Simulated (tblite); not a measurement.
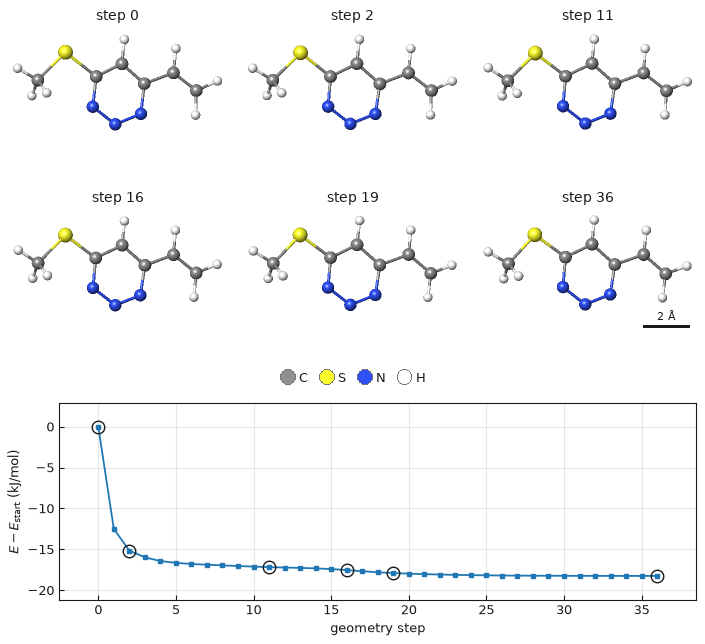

Frames of a relaxation of C$_{6}$H$_{7}$N$_{3}$S, marked on the history of the run. Style: ball-and-stick. Shown at a tilt.

Method: tblite, GFN2-xTB geometry optimisation, gas phase. 

> What happens along the run?

The atom that moves furthest after the best rigid fit is an H atom (0.15 Å). Largest moves by element: H 0.15 Å, N 0.09 Å, C 0.08 Å, S 0.04 Å. Near-neighbour distances that change, for instance: C–S 1.784 → 1.741 Å, N–N 1.316 → 1.277 Å, C–C 1.355 → 1.391 Å, C–C 1.484 → 1.454 Å. Bond angles that change, for instance: H–C–H 107.4° → 111.1°, C–C–N 122.3° → 119.6°, C–C–H 119.1° → 121.8°. Over 36 geometry steps the energy falls by 18.3 kJ/mol. The run took 0.43 s on 1 thread of Arm Neoverse N1, with other jobs on the host. From step 0 to 2: a C atom moves most (0.03 Å), energy −15.2 kJ/mol. From step 2 to 11: an H atom moves most (0.04 Å), energy −2.02 kJ/mol. From step 11 to 16: an H atom moves most (0.04 Å), energy −0.36 kJ/mol. From step 16 to 19: an H atom moves most (0.06 Å), energy −0.37 kJ/mol. From step 19 to 36: an H atom moves most (0.04 Å), energy −0.35 kJ/mol.

```csv
step,"E − E(0), kJ/mol"
0,0.00
1,-12.51
2,-15.15
3,-15.98
4,-16.43
5,-16.66
6,-16.79
7,-16.88
8,-16.96
9,-17.04
10,-17.11
11,-17.18
13,-17.27
14,-17.33
15,-17.41
17,-17.68
18,-17.81
20,-17.98
21,-18.03
22,-18.08
24,-18.15
25,-18.18
26,-18.20
28,-18.23
29,-18.23
31,-18.24
32,-18.25
33,-18.25
35,-18.25
36,-18.26
```
